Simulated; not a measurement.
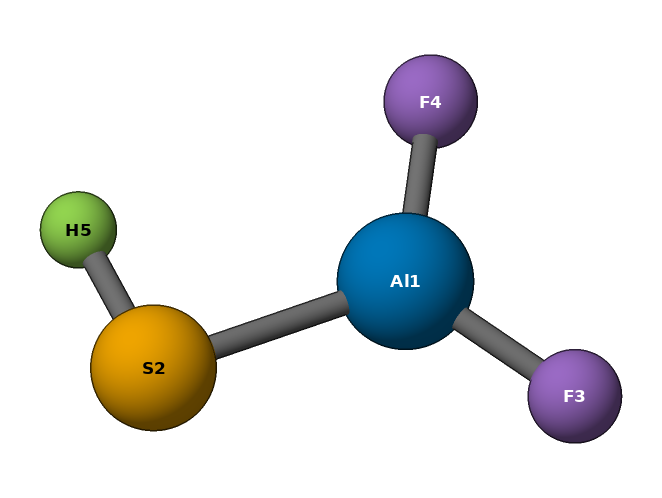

The questions are on Mulliken charges. The computed structure is the end point of a PBE0-D4/def2-TZVP optimisation. Level of theory: RKS PBE0-D4/def2-TZVP.

**Which atom carries the highest charge (most positive or least negative)?**

Al1 (0.76 e).

**And the lowest?**

F4 (−0.33 e).

List the Mulliken charges.

```
atom  value (e)
 Al1       0.76
  S2      −0.30
  F3      −0.32
  F4      −0.33
  H5       0.19
```

Mulliken values depend strongly on the basis set and can even reverse the polarity of a bond.

Time and hardware: the PBE0-D4/def2-TZVP vibrational analysis behind this (5 atoms in its input) took 43 s of wall time on 2 threads (processor not recorded). The program was a development build.
